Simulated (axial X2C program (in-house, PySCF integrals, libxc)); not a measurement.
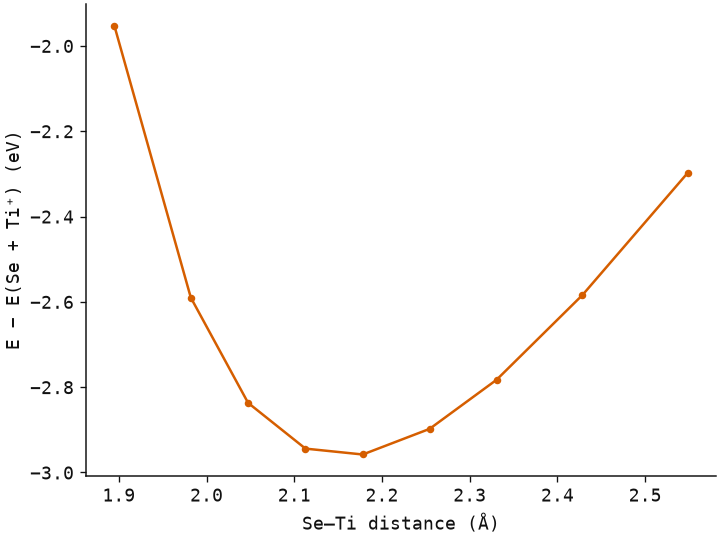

Fig. 1: Energy at 9 bond lengths, for one set of occupations held fixed; the line joins the points. A polynomial of degree 6 through 9 points gives rₑ = 2.157 Å, ωₑ = 384.4 cm⁻¹, ωₑxₑ = 1.6 cm⁻¹ and Bₑ = 0.1209 cm⁻¹. The minimum lies 2.96 eV below Se + Ti⁺, each computed as one determinant at the same level.

## Run report: SeTi⁺, relativistic diatomic calculation

SeTi⁺, single determinant with M_S = 1/2 and |Λ| = 0 (not the lowest found). Computed at this level: PBE0, spin-free X2C-1e, Se dyall-cv3z, Ti dyall-cv3z (cores contracted) (axial X2C program (in-house, PySCF integrals, libxc)).

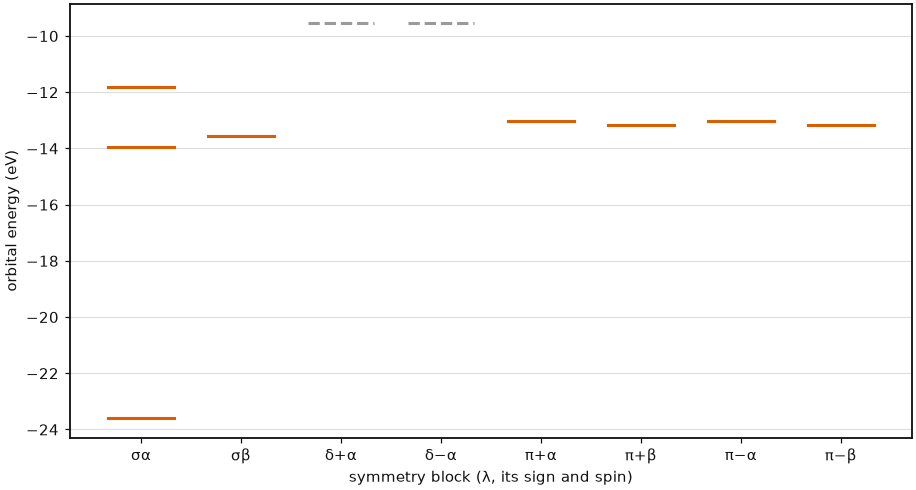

Fig. 2: Orbital energies near the frontier at 2.18 Å, filled (solid) and empty (dashed); a label such as π−α means λ = −1 and α spin. The highest filled orbital (σα; 39 % Ti s, 36 % Ti d) lies at −11.80 eV, the lowest empty one (δ−α; 100 % Ti d) at −9.55 eV.

Input and output of the run follow.

Input:
```
{"zs": [34, 22], "q": 1, "bas": ["dyall-cv3z", "dyall-cv3z"], "levels": ["PBE0", "HF", "BP86"], "cc": true, "r0": 2.24, "thr": -1.0, "nmax": 90, "npts": 10, "nst": 2, "ntry": 6}
```

The line is the task of a batch: nuclear charges, charge, bases, the levels to run, a first guess of the distance and further settings. This report covers PBE0 without spin-orbit coupling. The log is that of the reference distance 2.178 Å, started from orbitals converged before.

Launched within a batch (the task file carries these settings):
```bash
python <driver script> task.json out
```

Output:
```
spin-free X2C-1e  PBE0
basis functions 218  fitting functions 1242  grid points 5799
iter        total energy     max residual
   1      -3283.010092896     3.94e-06
   2      -3283.010092892     1.90e-05
   3      -3283.010092896     1.16e-06
   4      -3283.010092896     9.33e-07
converged
one-electron -4900.44771572  Coulomb 1566.06022473  exact exchange -31.99257858  xc functional -98.36765131  nuclear repulsion 181.73762799
```

The points of the curve:

```
R (Å)   E (hartree)  dipole (D; origin at the first atom, positive when the second is positive)  highest filled (eV)  lowest empty (eV)
1.895  −3282.973165                                                                        9.96               −11.62              −9.36
1.982  −3282.996576                                                                       10.59               −11.71              −9.47
2.047  −3283.005645                                                                       11.03               −11.77              −9.55
2.113  −3283.009587                                                                       11.42               −11.80              −9.58
2.178  −3283.010093                                                                       11.73               −11.80              −9.55
2.254  −3283.007887                                                                       12.03               −11.76              −9.46
2.330  −3283.003662                                                                       12.28               −11.70              −9.33
2.429  −3282.996353                                                                       12.54               −11.59              −9.15
2.548  −3282.985847                                                                       12.80               −11.43              −8.92
```

Summary:

```
                    quantity                                                                  value
                     outcome                                                              converged
              bond length rₑ                                                                2.157 Å
                          ωₑ                                                             384.4 cm⁻¹
       energy at the minimum                                                    −3283.01023 hartree
   depth below the fragments                                                                2.96 eV
largest ⟨S²⟩ along the curve                                                                   1.90
                    hardware  1 thread of Arm Neoverse V2, 112 GiB of memory available, shared host
                   wall time                                                                  6.7 s
                 peak memory                                                               0.64 GiB
```

Remarks:

⟨S²⟩ reaches 1.90 where a pure state of this multiplicity has 0.75, so the determinant is spin-contaminated. Limits: 9 of the 10 points asked for were kept.
